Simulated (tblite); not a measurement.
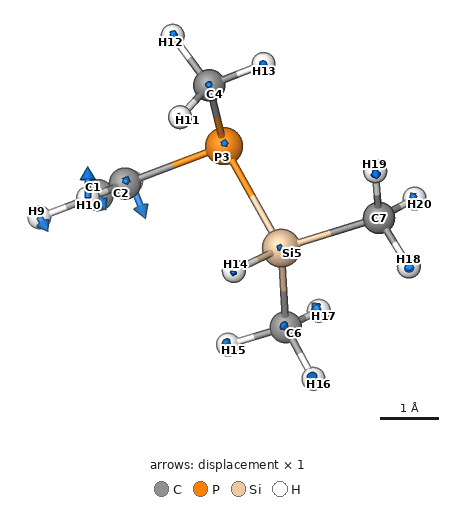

This is a relaxation of C$_{5}$H$_{13}$PSi. The starting structure is drawn; blue arrows show the displacements, at their true length. The two geometries are superimposed by the best rigid fit.

Style: ball-and-stick. Shown at a tilt.

Computed with GFN2-xTB geometry optimisation, gas phase in tblite. 

**What happened in the run?**

The atom that moves furthest after the best rigid fit is an H atom (0.72 Å). By element the largest moves are H 0.72 Å, C 0.32 Å, P 0.13 Å, Si 0.10 Å. Among the contacts that change: C–Si 1.845 → 1.901 Å, C–P 1.843 → 1.812 Å, P–Si 2.238 → 2.259 Å, C–H 1.104 → 1.085 Å. Among the angles between lasting bonds that change: P–Si–H 107.5° → 114.9°, P–C–H 122.1° → 116.2°, C–C–P 119.1° → 123.2°. Among other motions, groups turn about C–P by about 25°. Over 87 geometry steps the energy falls by 0.173 eV. The run took 0.74 s on 1 thread of Arm Neoverse V1, with other jobs on the host.
